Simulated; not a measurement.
**ZrPH₃Cl₂F₂: molecular dynamics (part 1 of 5)**

The run: molecular dynamics of ZrPH₃Cl₂F₂. Method and program: RKS PBE0-D4/def2-SVP.

It belongs to a series of runs on one base structure; here: dynamics from the highest image of the converged band. Figures and captions count atoms from 1; the log counts them from 0 in places.

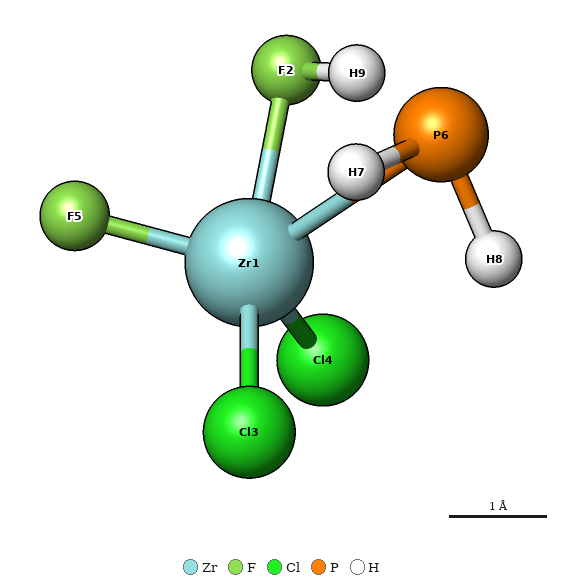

Fig. 1: The structure as given in the input (ball-and-stick view, seen at a tilt; atoms are numbered from 1 in the order of the input). Sticks mark near contacts. Bond lengths as drawn: Cl–Zr 2.33 to 2.34 Å, F–H 1.11 Å, F–Zr 1.88 to 2.18 Å, H–P 1.43 Å and P–Zr 2.82 Å.

The input:
```yaml
crystal:
  periodic: [false, false, false]
  atoms:
    - { symbol: Zr, position_ang: [0.321822, 0.362541, -0.04985] }
    - { symbol: F, position_ang: [-0.690729, 0.745867, 1.837053] }
    - { symbol: Cl, position_ang: [2.117082, 0.255468, -1.554038] }
    - { symbol: Cl, position_ang: [-1.345273, 1.409826, -1.297395] }
    - { symbol: F, position_ang: [0.103224, -1.468659, 0.321899] }
    - { symbol: P, position_ang: [1.781058, 2.09844, 1.618818] }
    - { symbol: H, position_ang: [2.769496, 1.11126, 1.336302] }
    - { symbol: H, position_ang: [1.807331, 2.732431, 0.340813] }
    - { symbol: H, position_ang: [0.211592, 1.369625, 1.980499] }
basis:
  gaussian: { orbitals: def2-SVP }
hamiltonian:
  xc: pbe0
  dispersion: d4
md:
  timestep: 0.5
  n_steps: 200
  ensemble: nve
  temperature: 300.0
  initial_velocities: maxwell_boltzmann
  seed: 8129
```

Run on 4 threads of Arm Neoverse V2, 24 GiB of memory available, shared host.

Command:
```bash
dft run input.yaml --threads 4 --pin off --max-ram 5120MiB --backend cpu --events-out ev --progress --plain --runs-dir out
```

Log:
```
Engine: dft, aarch64-unknown-linux-gnu
Functional definition: PBE0
  parameter a = 0.25
  parameter kappa = 0.804
  parameter beta = 0.06672455060314922
  exchange = (1 - a)*pbe_x(kappa = kappa, mu = beta*pi^2/3) + a*exact_x
  correlation = pbe_c(beta = beta)
1308 factors; integrals over basis functions are off by at most 2.8e-4 eV
mean field evaluation 1: about -41068.3272 eV, gradient 4.5e1 eV
mean field evaluation 2: about -41048.4754 eV, gradient 1.2e2 eV
mean field evaluation 4: about -41071.8436 eV, gradient 6.2e0 eV
mean field evaluation 8: about -41071.9527 eV, gradient 7.8e-2 eV
mean field evaluation 16: about -41071.9527 eV, gradient 3.9e-5 eV
mean field -41071.95270905 eV, -1509.3664224880 hartree, gradient 3.9e-5 eV, S^2 0.000000; 0 other end points of the search recorded, 0 dependent functions left out
the calculation of the forces begins
reference -41071.95277273 eV, -1509.3664248282 hartree; 41, 41 occupied and 87, 87 virtual orbitals, 1308 factors
md step     0: t =     0.00 fs  T =   300.0 K  F+E_penalty+E_count = -41072.21526183 eV  E_kin = 0.271446 eV  conserved = -41071.94381583 eV  (29 SCF iters)
these checks for a lower state are left out or cut short: starts, cluster_reference, orbital_swaps, neighbouring_geometries, increment
1308 factors; integrals over basis functions are off by at most 2.8e-4 eV
mean field -41071.94829108 eV, -1509.3662601308 hartree, gradient 1.7e-5 eV, S^2 0.000000; 0 other end points of the search recorded, 0 dependent functions left out
the calculation of the forces begins
reference -41071.94835476 eV, -1509.3662624709 hartree; 41, 41 occupied and 87, 87 virtual orbitals, 1308 factors
md step     1: t =     0.50 fs  T =   295.1 K  F+E_penalty+E_count = -41072.21073366 eV  E_kin = 0.267033 eV  conserved = -41071.94370032 eV  (33 SCF iters, 3 dispersion substeps)
[... from here on the SCF iterations and repeated set-up lines of each step are left out, up to the last step ...]
md step     2: t =     1.00 fs  T =   281.7 K  F+E_penalty+E_count = -41072.19837745 eV  E_kin = 0.254859 eV  conserved = -41071.94351812 eV  (33 SCF iters, 3 dispersion substeps)
md step     3: t =     1.50 fs  T =   262.5 K  F+E_penalty+E_count = -41072.18086799 eV  E_kin = 0.237555 eV  conserved = -41071.94331309 eV  (33 SCF iters, 3 dispersion substeps)
md step     4: t =     2.00 fs  T =   241.2 K  F+E_penalty+E_count = -41072.16131890 eV  E_kin = 0.218199 eV  conserved = -41071.94311965 eV  (34 SCF iters, 3 dispersion substeps)
md step     5: t =     2.50 fs  T =   220.8 K  F+E_penalty+E_count = -41072.14273762 eV  E_kin = 0.199779 eV  conserved = -41071.94295837 eV  (26 SCF iters, 3 dispersion substeps)
md step     6: t =     3.00 fs  T =   204.3 K  F+E_penalty+E_count = -41072.12766309 eV  E_kin = 0.184821 eV  conserved = -41071.94284197 eV  (26 SCF iters, 3 dispersion substeps)
md step     7: t =     3.50 fs  T =   193.6 K  F+E_penalty+E_count = -41072.11794599 eV  E_kin = 0.175170 eV  conserved = -41071.94277603 eV  (27 SCF iters, 3 dispersion substeps)
md step     8: t =     4.00 fs  T =   190.0 K  F+E_penalty+E_count = -41072.11463727 eV  E_kin = 0.171874 eV  conserved = -41071.94276313 eV  (28 SCF iters, 3 dispersion substeps)
md step     9: t =     4.50 fs  T =   193.6 K  F+E_penalty+E_count = -41072.11794035 eV  E_kin = 0.175137 eV  conserved = -41071.94280378 eV  (26 SCF iters, 3 dispersion substeps)
md step    10: t =     5.00 fs  T =   203.7 K  F+E_penalty+E_count = -41072.12720601 eV  E_kin = 0.184310 eV  conserved = -41071.94289552 eV  (26 SCF iters, 3 dispersion substeps)
md step    11: t =     5.50 fs  T =   218.8 K  F+E_penalty+E_count = -41072.14096967 eV  E_kin = 0.197936 eV  conserved = -41071.94303409 eV  (26 SCF iters, 3 dispersion substeps)
md step    12: t =     6.00 fs  T =   236.3 K  F+E_penalty+E_count = -41072.15703842 eV  E_kin = 0.213829 eV  conserved = -41071.94320953 eV  (27 SCF iters, 3 dispersion substeps)
md step    13: t =     6.50 fs  T =   253.4 K  F+E_penalty+E_count = -41072.17266739 eV  E_kin = 0.229262 eV  conserved = -41071.94340505 eV  (33 SCF iters, 3 dispersion substeps)
md step    14: t =     7.00 fs  T =   266.6 K  F+E_penalty+E_count = -41072.18485980 eV  E_kin = 0.241268 eV  conserved = -41071.94359193 eV  (33 SCF iters, 3 dispersion substeps)
md step    15: t =     7.50 fs  T =   273.1 K  F+E_penalty+E_count = -41072.19083483 eV  E_kin = 0.247105 eV  conserved = -41071.94372981 eV  (34 SCF iters, 3 dispersion substeps)
md step    16: t =     8.00 fs  T =   270.6 K  F+E_penalty+E_count = -41072.18865866 eV  E_kin = 0.244885 eV  conserved = -41071.94377319 eV  (34 SCF iters, 3 dispersion substeps)
md step    17: t =     8.50 fs  T =   258.9 K  F+E_penalty+E_count = -41072.17794460 eV  E_kin = 0.234263 eV  conserved = -41071.94368147 eV  (33 SCF iters, 3 dispersion substeps)
md step    18: t =     9.00 fs  T =   239.8 K  F+E_penalty+E_count = -41072.16041918 eV  E_kin = 0.216974 eV  conserved = -41071.94344511 eV  (34 SCF iters, 3 dispersion substeps)
md step    19: t =     9.50 fs  T =   217.6 K  F+E_penalty+E_count = -41072.14001365 eV  E_kin = 0.196910 eV  conserved = -41071.94310366 eV  (30 SCF iters, 3 dispersion substeps)
md step    20: t =    10.00 fs  T =   198.3 K  F+E_penalty+E_count = -41072.12219416 eV  E_kin = 0.179443 eV  conserved = -41071.94275143 eV  (33 SCF iters, 3 dispersion substeps)
md step    21: t =    10.50 fs  T =   187.9 K  F+E_penalty+E_count = -41072.11249539 eV  E_kin = 0.169988 eV  conserved = -41071.94250751 eV  (33 SCF iters, 3 dispersion substeps)
md step    22: t =    11.00 fs  T =   190.4 K  F+E_penalty+E_count = -41072.11470785 eV  E_kin = 0.172245 eV  conserved = -41071.94246286 eV  (34 SCF iters, 3 dispersion substeps)
md step    23: t =    11.50 fs  T =   206.6 K  F+E_penalty+E_count = -41072.12952192 eV  E_kin = 0.186891 eV  conserved = -41071.94263049 eV  (34 SCF iters, 3 dispersion substeps)
md step    24: t =    12.00 fs  T =   233.6 K  F+E_penalty+E_count = -41072.15433857 eV  E_kin = 0.211400 eV  conserved = -41071.94293828 eV  (34 SCF iters, 3 dispersion substeps)
md step    25: t =    12.50 fs  T =   266.4 K  F+E_penalty+E_count = -41072.18434609 eV  E_kin = 0.241076 eV  conserved = -41071.94327025 eV  (33 SCF iters, 3 dispersion substeps)
md step    26: t =    13.00 fs  T =   299.2 K  F+E_penalty+E_count = -41072.21427591 eV  E_kin = 0.270752 eV  conserved = -41071.94352383 eV  (33 SCF iters, 3 dispersion substeps)
md step    27: t =    13.50 fs  T =   327.5 K  F+E_penalty+E_count = -41072.23999395 eV  E_kin = 0.296346 eV  conserved = -41071.94364761 eV  (33 SCF iters, 3 dispersion substeps)
md step    28: t =    14.00 fs  T =   348.9 K  F+E_penalty+E_count = -41072.25935019 eV  E_kin = 0.315704 eV  conserved = -41071.94364589 eV  (33 SCF iters, 3 dispersion substeps)
md step    29: t =    14.50 fs  T =   363.2 K  F+E_penalty+E_count = -41072.27219114 eV  E_kin = 0.328632 eV  conserved = -41071.94355958 eV  (33 SCF iters, 3 dispersion substeps)
md step    30: t =    15.00 fs  T =   371.7 K  F+E_penalty+E_count = -41072.27979129 eV  E_kin = 0.336348 eV  conserved = -41071.94344291 eV  (33 SCF iters, 3 dispersion substeps)
md step    31: t =    15.50 fs  T =   376.6 K  F+E_penalty+E_count = -41072.28405475 eV  E_kin = 0.340711 eV  conserved = -41071.94334412 eV  (33 SCF iters, 3 dispersion substeps)
md step    32: t =    16.00 fs  T =   379.6 K  F+E_penalty+E_count = -41072.28677747 eV  E_kin = 0.343481 eV  conserved = -41071.94329648 eV  (33 SCF iters, 3 dispersion substeps)
md step    33: t =    16.50 fs  T =   382.2 K  F+E_penalty+E_count = -41072.28913998 eV  E_kin = 0.345832 eV  conserved = -41071.94330756 eV  (33 SCF iters, 3 dispersion substeps)
md step    34: t =    17.00 fs  T =   384.8 K  F+E_penalty+E_count = -41072.29154914 eV  E_kin = 0.348186 eV  conserved = -41071.94336280 eV  (34 SCF iters, 3 dispersion substeps)
md step    35: t =    17.50 fs  T =   387.3 K  F+E_penalty+E_count = -41072.29385022 eV  E_kin = 0.350429 eV  conserved = -41071.94342157 eV  (34 SCF iters, 3 dispersion substeps)
md step    36: t =    18.00 fs  T =   389.5 K  F+E_penalty+E_count = -41072.29589931 eV  E_kin = 0.352470 eV  conserved = -41071.94342949 eV  (34 SCF iters, 3 dispersion substeps)
md step    37: t =    18.50 fs  T =   392.3 K  F+E_penalty+E_count = -41072.29832163 eV  E_kin = 0.354980 eV  conserved = -41071.94334181 eV  (29 SCF iters, 3 dispersion substeps)
md step    38: t =    19.00 fs  T =   397.8 K  F+E_penalty+E_count = -41072.30310281 eV  E_kin = 0.359947 eV  conserved = -41071.94315610 eV  (34 SCF iters, 3 dispersion substeps)
md step    39: t =    19.50 fs  T =   409.6 K  F+E_penalty+E_count = -41072.31353623 eV  E_kin = 0.370598 eV  conserved = -41071.94293799 eV  (34 SCF iters, 3 dispersion substeps)
md step    40: t =    20.00 fs  T =   431.4 K  F+E_penalty+E_count = -41072.33318798 eV  E_kin = 0.390378 eV  conserved = -41071.94280955 eV  (34 SCF iters, 3 dispersion substeps)
md step    41: t =    20.50 fs  T =   465.5 K  F+E_penalty+E_count = -41072.36408082 eV  E_kin = 0.421192 eV  conserved = -41071.94288913 eV  (34 SCF iters, 3 dispersion substeps)
md step    42: t =    21.00 fs  T =   510.4 K  F+E_penalty+E_count = -41072.40499200 eV  E_kin = 0.461783 eV  conserved = -41071.94320887 eV  (34 SCF iters, 3 dispersion substeps)
md step    43: t =    21.50 fs  T =   560.7 K  F+E_penalty+E_count = -41072.45103625 eV  E_kin = 0.507361 eV  conserved = -41071.94367504 eV  (34 SCF iters, 3 dispersion substeps)
md step    44: t =    22.00 fs  T =   609.0 K  F+E_penalty+E_count = -41072.49510138 eV  E_kin = 0.550998 eV  conserved = -41071.94410384 eV  (34 SCF iters, 5 dispersion substeps)
md step    45: t =    22.50 fs  T =   647.9 K  F+E_penalty+E_count = -41072.53057697 eV  E_kin = 0.586256 eV  conserved = -41071.94432105 eV  (34 SCF iters, 5 dispersion substeps)
md step    46: t =    23.00 fs  T =   673.8 K  F+E_penalty+E_count = -41072.55396203 eV  E_kin = 0.609711 eV  conserved = -41071.94425070 eV  (34 SCF iters, 5 dispersion substeps)
md step    47: t =    23.50 fs  T =   687.5 K  F+E_penalty+E_count = -41072.56602548 eV  E_kin = 0.622078 eV  conserved = -41071.94394770 eV  (34 SCF iters, 5 dispersion substeps)
md step    48: t =    24.00 fs  T =   693.5 K  F+E_penalty+E_count = -41072.57102247 eV  E_kin = 0.627458 eV  conserved = -41071.94356475 eV  (34 SCF iters, 5 dispersion substeps)
md step    49: t =    24.50 fs  T =   697.6 K  F+E_penalty+E_count = -41072.57447822 eV  E_kin = 0.631212 eV  conserved = -41071.94326650 eV  (34 SCF iters, 5 dispersion substeps)
md step    50: t =    25.00 fs  T =   704.7 K  F+E_penalty+E_count = -41072.58074491 eV  E_kin = 0.637593 eV  conserved = -41071.94315212 eV  (34 SCF iters, 5 dispersion substeps)
md step    51: t =    25.50 fs  T =   716.5 K  F+E_penalty+E_count = -41072.59151158 eV  E_kin = 0.648295 eV  conserved = -41071.94321691 eV  (34 SCF iters, 5 dispersion substeps)
md step    52: t =    26.00 fs  T =   732.1 K  F+E_penalty+E_count = -41072.60582375 eV  E_kin = 0.662448 eV  conserved = -41071.94337623 eV  (34 SCF iters, 5 dispersion substeps)
md step    53: t =    26.50 fs  T =   749.1 K  F+E_penalty+E_count = -41072.62128342 eV  E_kin = 0.677757 eV  conserved = -41071.94352647 eV  (34 SCF iters, 5 dispersion substeps)
md step    54: t =    27.00 fs  T =   764.8 K  F+E_penalty+E_count = -41072.63556803 eV  E_kin = 0.691969 eV  conserved = -41071.94359854 eV  (34 SCF iters, 5 dispersion substeps)
md step    55: t =    27.50 fs  T =   778.0 K  F+E_penalty+E_count = -41072.64748673 eV  E_kin = 0.703910 eV  conserved = -41071.94357682 eV  (30 SCF iters, 5 dispersion substeps)
md step    56: t =    28.00 fs  T =   788.9 K  F+E_penalty+E_count = -41072.65725751 eV  E_kin = 0.713769 eV  conserved = -41071.94348840 eV  (34 SCF iters, 5 dispersion substeps)
md step    57: t =    28.50 fs  T =   798.8 K  F+E_penalty+E_count = -41072.66612943 eV  E_kin = 0.722747 eV  conserved = -41071.94338261 eV  (34 SCF iters, 5 dispersion substeps)
md step    58: t =    29.00 fs  T =   809.4 K  F+E_penalty+E_count = -41072.67566509 eV  E_kin = 0.732355 eV  conserved = -41071.94330964 eV  (34 SCF iters, 5 dispersion substeps)
md step    59: t =    29.50 fs  T =   821.9 K  F+E_penalty+E_count = -41072.68699555 eV  E_kin = 0.743691 eV  conserved = -41071.94330489 eV  (34 SCF iters, 5 dispersion substeps)
md step    60: t =    30.00 fs  T =   836.5 K  F+E_penalty+E_count = -41072.70027098 eV  E_kin = 0.756887 eV  conserved = -41071.94338382 eV  (33 SCF iters, 5 dispersion substeps)
md step    61: t =    30.50 fs  T =   852.0 K  F+E_penalty+E_count = -41072.71443219 eV  E_kin = 0.770896 eV  conserved = -41071.94353663 eV  (33 SCF iters, 5 dispersion substeps)
md step    62: t =    31.00 fs  T =   866.1 K  F+E_penalty+E_count = -41072.72738700 eV  E_kin = 0.783665 eV  conserved = -41071.94372238 eV  (33 SCF iters, 5 dispersion substeps)
md step    63: t =    31.50 fs  T =   876.2 K  F+E_penalty+E_count = -41072.73663888 eV  E_kin = 0.792766 eV  conserved = -41071.94387268 eV  (33 SCF iters, 5 dispersion substeps)
md step    64: t =    32.00 fs  T =   880.2 K  F+E_penalty+E_count = -41072.74031545 eV  E_kin = 0.796409 eV  conserved = -41071.94390609 eV  (33 SCF iters, 5 dispersion substeps)
md step    65: t =    32.50 fs  T =   878.2 K  F+E_penalty+E_count = -41072.73836299 eV  E_kin = 0.794603 eV  conserved = -41071.94375957 eV  (33 SCF iters, 5 dispersion substeps)
md step    66: t =    33.00 fs  T =   873.1 K  F+E_penalty+E_count = -41072.73341344 eV  E_kin = 0.789978 eV  conserved = -41071.94343579 eV  (34 SCF iters, 5 dispersion substeps)
md step    67: t =    33.50 fs  T =   870.5 K  F+E_penalty+E_count = -41072.73064539 eV  E_kin = 0.787608 eV  conserved = -41071.94303774 eV  (34 SCF iters, 5 dispersion substeps)
md step    68: t =    34.00 fs  T =   876.9 K  F+E_penalty+E_count = -41072.73616885 eV  E_kin = 0.793416 eV  conserved = -41071.94275282 eV  (34 SCF iters, 5 dispersion substeps)
md step    69: t =    34.50 fs  T =   896.8 K  F+E_penalty+E_count = -41072.75423061 eV  E_kin = 0.811465 eV  conserved = -41071.94276573 eV  (34 SCF iters, 5 dispersion substeps)
md step    70: t =    35.00 fs  T =   929.9 K  F+E_penalty+E_count = -41072.78453965 eV  E_kin = 0.841399 eV  conserved = -41071.94314049 eV  (34 SCF iters, 5 dispersion substeps)
md step    71: t =    35.50 fs  T =   969.9 K  F+E_penalty+E_count = -41072.82137939 eV  E_kin = 0.877613 eV  conserved = -41071.94376658 eV  (33 SCF iters, 5 dispersion substeps)
md step    72: t =    36.00 fs  T =  1006.7 K  F+E_penalty+E_count = -41072.85528238 eV  E_kin = 0.910873 eV  conserved = -41071.94440955 eV  (34 SCF iters, 5 dispersion substeps)
md step    73: t =    36.50 fs  T =  1029.7 K  F+E_penalty+E_count = -41072.87651406 eV  E_kin = 0.931682 eV  conserved = -41071.94483242 eV  (30 SCF iters, 5 dispersion substeps)
md step    74: t =    37.00 fs  T =  1032.0 K  F+E_penalty+E_count = -41072.87863318 eV  E_kin = 0.933738 eV  conserved = -41071.94489545 eV  (34 SCF iters, 5 dispersion substeps)
md step    75: t =    37.50 fs  T =  1012.4 K  F+E_penalty+E_count = -41072.86062811 eV  E_kin = 0.916034 eV  conserved = -41071.94459446 eV  (34 SCF iters, 5 dispersion substeps)
md step    76: t =    38.00 fs  T =   975.9 K  F+E_penalty+E_count = -41072.82701997 eV  E_kin = 0.882976 eV  conserved = -41071.94404362 eV  (34 SCF iters, 5 dispersion substeps)
md step    77: t =    38.50 fs  T =   931.4 K  F+E_penalty+E_count = -41072.78615656 eV  E_kin = 0.842729 eV  conserved = -41071.94342746 eV  (34 SCF iters, 5 dispersion substeps)
md step    78: t =    39.00 fs  T =   889.1 K  F+E_penalty+E_count = -41072.74742247 eV  E_kin = 0.804486 eV  conserved = -41071.94293609 eV  (34 SCF iters, 5 dispersion substeps)
md step    79: t =    39.50 fs  T =   857.3 K  F+E_penalty+E_count = -41072.71836961 eV  E_kin = 0.775675 eV  conserved = -41071.94269485 eV  (34 SCF iters, 5 dispersion substeps)
md step    80: t =    40.00 fs  T =   840.0 K  F+E_penalty+E_count = -41072.70281062 eV  E_kin = 0.760091 eV  conserved = -41071.94271999 eV  (34 SCF iters, 5 dispersion substeps)
md step    81: t =    40.50 fs  T =   837.3 K  F+E_penalty+E_count = -41072.70051173 eV  E_kin = 0.757581 eV  conserved = -41071.94293122 eV  (34 SCF iters, 5 dispersion substeps)
md step    82: t =    41.00 fs  T =   845.6 K  F+E_penalty+E_count = -41072.70834086 eV  E_kin = 0.765136 eV  conserved = -41071.94320490 eV  (34 SCF iters, 5 dispersion substeps)
md step    83: t =    41.50 fs  T =   860.6 K  F+E_penalty+E_count = -41072.72208285 eV  E_kin = 0.778645 eV  conserved = -41071.94343796 eV  (34 SCF iters, 5 dispersion substeps)
md step    84: t =    42.00 fs  T =   878.0 K  F+E_penalty+E_count = -41072.73799824 eV  E_kin = 0.794415 eV  conserved = -41071.94358360 eV  (34 SCF iters, 5 dispersion substeps)
md step    85: t =    42.50 fs  T =   895.1 K  F+E_penalty+E_count = -41072.75358926 eV  E_kin = 0.809941 eV  conserved = -41071.94364778 eV  (34 SCF iters, 5 dispersion substeps)
md step    86: t =    43.00 fs  T =   910.6 K  F+E_penalty+E_count = -41072.76756924 eV  E_kin = 0.823901 eV  conserved = -41071.94366856 eV  (34 SCF iters, 5 dispersion substeps)
md step    87: t =    43.50 fs  T =   923.6 K  F+E_penalty+E_count = -41072.77934659 eV  E_kin = 0.835658 eV  conserved = -41071.94368885 eV  (34 SCF iters, 5 dispersion substeps)
md step    88: t =    44.00 fs  T =   933.5 K  F+E_penalty+E_count = -41072.78841302 eV  E_kin = 0.844676 eV  conserved = -41071.94373709 eV  (34 SCF iters, 5 dispersion substeps)
md step    89: t =    44.50 fs  T =   939.5 K  F+E_penalty+E_count = -41072.79393574 eV  E_kin = 0.850120 eV  conserved = -41071.94381572 eV  (34 SCF iters, 5 dispersion substeps)
md step    90: t =    45.00 fs  T =   940.3 K  F+E_penalty+E_count = -41072.79473802 eV  E_kin = 0.850841 eV  conserved = -41071.94389698 eV  (33 SCF iters, 5 dispersion substeps)
md step    91: t =    45.50 fs  T =   934.8 K  F+E_penalty+E_count = -41072.78973729 eV  E_kin = 0.845813 eV  conserved = -41071.94392467 eV  (30 SCF iters, 5 dispersion substeps)
md step    92: t =    46.00 fs  T =   922.8 K  F+E_penalty+E_count = -41072.77877931 eV  E_kin = 0.834947 eV  conserved = -41071.94383195 eV  (34 SCF iters, 5 dispersion substeps)
md step    93: t =    46.50 fs  T =   906.3 K  F+E_penalty+E_count = -41072.76359361 eV  E_kin = 0.820018 eV  conserved = -41071.94357604 eV  (32 SCF iters, 5 dispersion substeps)
md step    94: t =    47.00 fs  T =   889.9 K  F+E_penalty+E_count = -41072.74836061 eV  E_kin = 0.805182 eV  conserved = -41071.94317823 eV  (32 SCF iters, 5 dispersion substeps)
md step    95: t =    47.50 fs  T =   880.3 K  F+E_penalty+E_count = -41072.73928584 eV  E_kin = 0.796532 eV  conserved = -41071.94275363 eV  (32 SCF iters, 5 dispersion substeps)
md step    96: t =    48.00 fs  T =   884.5 K  F+E_penalty+E_count = -41072.74281657 eV  E_kin = 0.800332 eV  conserved = -41071.94248452 eV  (32 SCF iters, 5 dispersion substeps)
md step    97: t =    48.50 fs  T =   906.7 K  F+E_penalty+E_count = -41072.76291440 eV  E_kin = 0.820377 eV  conserved = -41071.94253720 eV  (33 SCF iters, 5 dispersion substeps)
md step    98: t =    49.00 fs  T =   945.7 K  F+E_penalty+E_count = -41072.79864265 eV  E_kin = 0.855687 eV  conserved = -41071.94295593 eV  (33 SCF iters, 5 dispersion substeps)
md step    99: t =    49.50 fs  T =   994.6 K  F+E_penalty+E_count = -41072.84354180 eV  E_kin = 0.899916 eV  conserved = -41071.94362563 eV  (33 SCF iters, 5 dispersion substeps)
md step   100: t =    50.00 fs  T =  1042.2 K  F+E_penalty+E_count = -41072.88735672 eV  E_kin = 0.943030 eV  conserved = -41071.94432644 eV  (33 SCF iters, 5 dispersion substeps)
```

The PBE0-D4/def2-SVP dynamics run behind this (9 atoms in its input) took 10 min of wall time on 4 threads of Arm Neoverse V2. The machine was shared, so the time is rough. The program was a development build.
